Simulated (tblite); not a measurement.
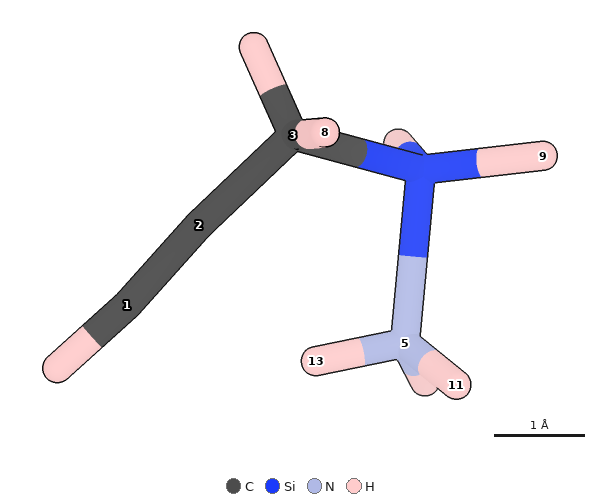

*The structure (stick view, seen at a tilt; atoms are numbered from 1 in the order of the input).*

**Dissociation calculation of C3H8NSi (charge +1)**

The run: dissociation calculation of C3H8NSi, charge +1, SMILES C#CC[SiH2][NH3+]. Method and program: GFN1-xTB, U-SCC (tblite 0.8.0).

The geometry comes from this level: GFN2-xTB.

The input (run.py)
```python
import json
import numpy as np
from tblite.interface import Calculator
from tblite.interface import symbols_to_numbers

geometry = """
C     -1.538060    -0.690080     1.641170
C     -0.461440    -0.899450     1.156050
C      0.809870    -1.074960     0.480280
Si     1.231160     0.449210    -0.583670
N     -0.576920     0.993200    -1.002490
H     -2.453270    -0.594810     2.147870
H      1.579540    -1.252690     1.235780
H      0.757480    -1.985030    -0.126970
H      1.767330     0.194780    -1.910660
H      1.687430     1.629920     0.135000
H     -0.931170     0.578690    -1.865290
H     -0.700410     2.002770    -1.078660
H     -1.171530     0.648460    -0.228400
"""
lines = [l.split() for l in geometry.strip().splitlines()]
symbols = [l[0] for l in lines]
numbers = np.array(symbols_to_numbers(symbols))
positions = np.array([l[1:4] for l in lines], float) / 0.5291772

def run(atoms, charge, uhf):
    calculator = Calculator("GFN1-xTB", numbers[atoms], positions[atoms], charge=charge, uhf=uhf)
    calculator.set("verbosity", 0)
    calculator.add("spin-polarization", 1.0)
    return calculator.singlepoint()

sp = run(list(range(len(numbers))), 1, 0)
a, b = [0, 1, 2, 3, 4, 5, 6, 7, 8, 9, 10, 11], [12]  # atoms on either side of the bond
channels = [[1, 1, 0, 1]]  # charge and unpaired electrons of a, then of b
print(f"whole molecule: E = {sp.get('energy'):.8f} Eh")
print("fragment a:", " ".join(symbols[i] for i in a), "  fragment b:", " ".join(symbols[i] for i in b))
de = []
for qa, na, qb, nb in channels:
    ea, eb = run(a, qa, na).get("energy"), run(b, qb, nb).get("energy")
    de.append(float(ea + eb - sp.get("energy")))
    print(f"a({qa:+d}, {na}) + b({qb:+d}, {nb}): E(a) = {ea:.6f}, E(b) = {eb:.6f} Eh, snapping energy {de[-1] * 627.5095:.3f} kcal/mol")
out = {k: np.asarray(sp.get(k)).tolist() for k in ("energy", "gradient", "charges", "dipole", "orbital-energies", "orbital-occupations")}
out.update(symbols=symbols, positions=(positions * 0.529177210903).tolist(), snap=de)
json.dump(out, open("results.json", "w"))
```

Machine: 1 thread of Intel Xeon @ 2.50GHz (Skylake/Cascade Lake), 189 GiB of memory available, shared host.

Command:
```bash
python run.py
```

What the program printed
```
whole molecule: E = -15.23299940 Eh
fragment a: C C C Si N H H H H H H H   fragment b: H
a(+1, 1) + b(+0, 1): E(a) = -14.610745, E(b) = -0.437242 Eh, snapping energy 116.097 kcal/mol
```

Key numbers

| quantity | value |
| --- | --- |
| outcome | converged |
| total energy | −15.232999 hartree |
| basis functions | 41 |
| largest force | 0.738 eV/Å |
| HOMO | −16.13 eV |
| LUMO | −11.42 eV |
| peak memory | 0.069 GiB |

Time and hardware: the tblite run behind this (13 atoms in its input) took 0.41 s of wall time on one thread of Intel Xeon at 2.5 GHz (Skylake/Cascade Lake). The machine was shared with other jobs.
